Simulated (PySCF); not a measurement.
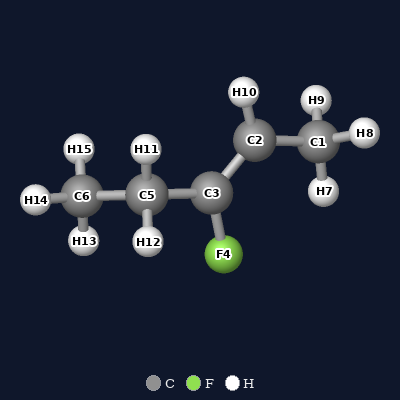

Geometry used (C₅H₉F, SMILES C/C=C(\F)CC).

GIAO shifts, PBE0/pcSseg-1, PySCF 2.14.0, at a GFN2-xTB geometry (no frequency check), against TMS for ¹³C, TMS for ¹H and CFCl₃ for ¹⁹F computed at the same level (¹⁹F: this reference is a hard case for the method, so all values can be off together by tens of ppm, and differences between signals are safer). Gas phase, fully decoupled, line heights follow the number of nuclei, widths are arbitrary (no quadrupolar broadening); values of one conformer, averaged over nuclei that symmetry or rotation about single bonds exchange, these motions taken as fast; other conformers aren't averaged in.

Which ¹³C signals does it give?

5 signals.


| δ (ppm) | nuclei | atoms |
| --- | --- | --- |
| 172.7 | 1 | C3 |
| 107.1 | 1 | C2 |
| 31.9 | 1 | C5 |
| 16.0 | 1 | C6 |
| 12.3 | 1 | C1 |

Predict the ¹H spectrum.

4 signals.


```tsv
δ (ppm)	nuclei	atoms
4.75	1	H10
2.19	2	H11, H12
1.79	3	H7, H8, H9
1.20	3	H13, H14, H15
```

How many ¹⁹F lines appear, and where?

1 signal.


| δ (ppm) | nuclei | atoms |
| --- | --- | --- |
| −118.9 | 1 | F4 |

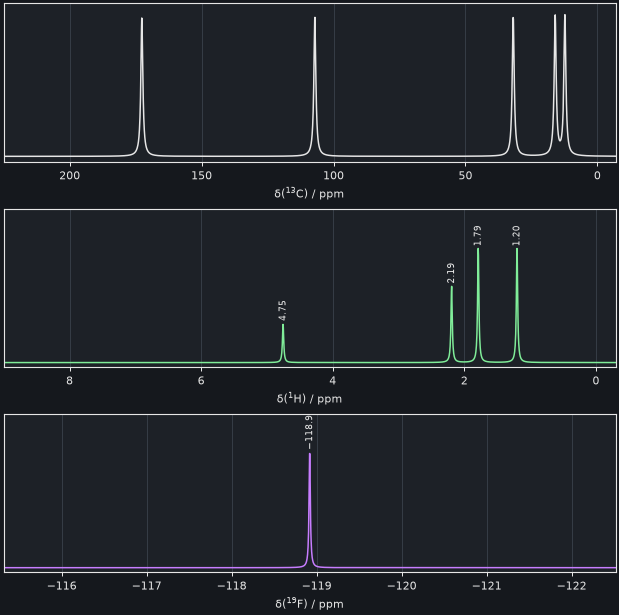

Caveats: the tight-binding geometry is rougher than a DFT one and adds to the error.

Cost: the PBE0/pcSseg-1 NMR shielding run behind this (15 atoms in its input) needed 9.9 s of wall time on one thread of Intel Xeon 6975P-C, with a peak memory of 0.66 GiB. The host was shared with other jobs, which can slow a run.
